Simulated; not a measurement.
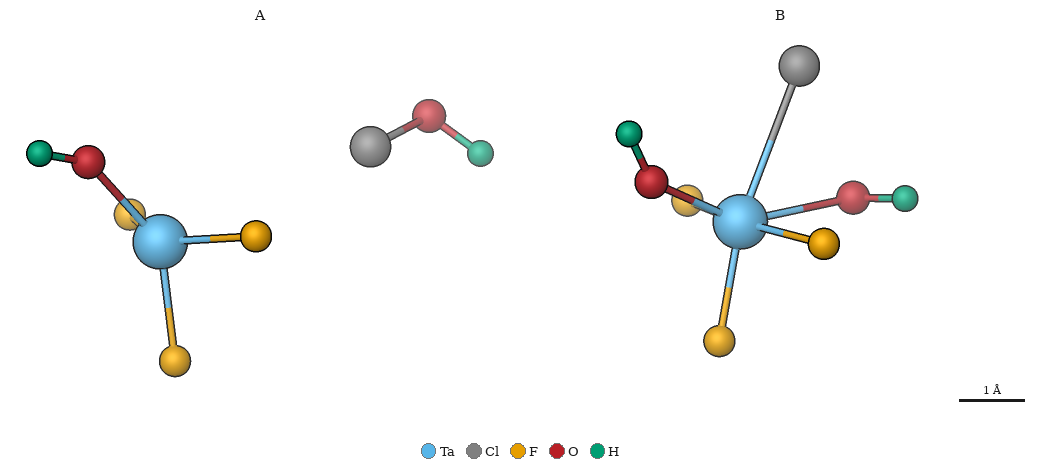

Two geometries of TaH₂O₂ClF₃ (multiplicity 2), drawn at one scale. One is the start of a relaxation, the other its converged end. A ball-and-stick model, seen at a tilt.

Theory: UKS PBE/def2-SVP. (collinear spin; force threshold 0.03 eV/Å; at most 50 steps)

**Which of the two is the end point?**

Structure B is the relaxed one. The run was meant to prepare an end point of a later path (reaction) calculation, from a guessed geometry; whether the relaxed structure still is that end point isn't judged here. Over 36 accepted moves (38 points after the start) the energy falls by 318.3 kJ/mol. The largest force component goes from 1.7 to 0.013 eV/Å. The line search rejected the trial steps at points 28, 33 of the run, counted from 0. The largest move after the best rigid fit is that of an O atom, 2.03 Å. By element the largest moves are O 2.03 Å, H 1.97 Å, Cl 1.91 Å, Ta 1.09 Å, F 0.80 Å. Among the contacts that change: O–Ta 5.068 → 2.095 Å, H–Ta 5.553 → 2.627 Å, Cl–Ta 3.669 → 2.581 Å, Cl–O 1.654 → 2.419 Å. New bonds form, among them: Cl–Ta (3.67 → 2.58 Å), O–Ta (5.07 → 2.09 Å). Bonds break, among them: Cl–O (1.65 → 2.42 Å). Among the angles between lasting bonds that change: O–Ta–F 142.6° → 104.3°, F–Ta–F 140.6° → 163.1°, F–Ta–F 94.5° → 91.1°. The run took 2.6 min on 4 threads of Arm Neoverse V1, with other jobs on the host, peak memory 0.35 GiB.

Limits of the set-up: the start holds two separate molecules, 3.0 Å apart at their closest, whose relative position is a soft coordinate and is computed without a dispersion correction.
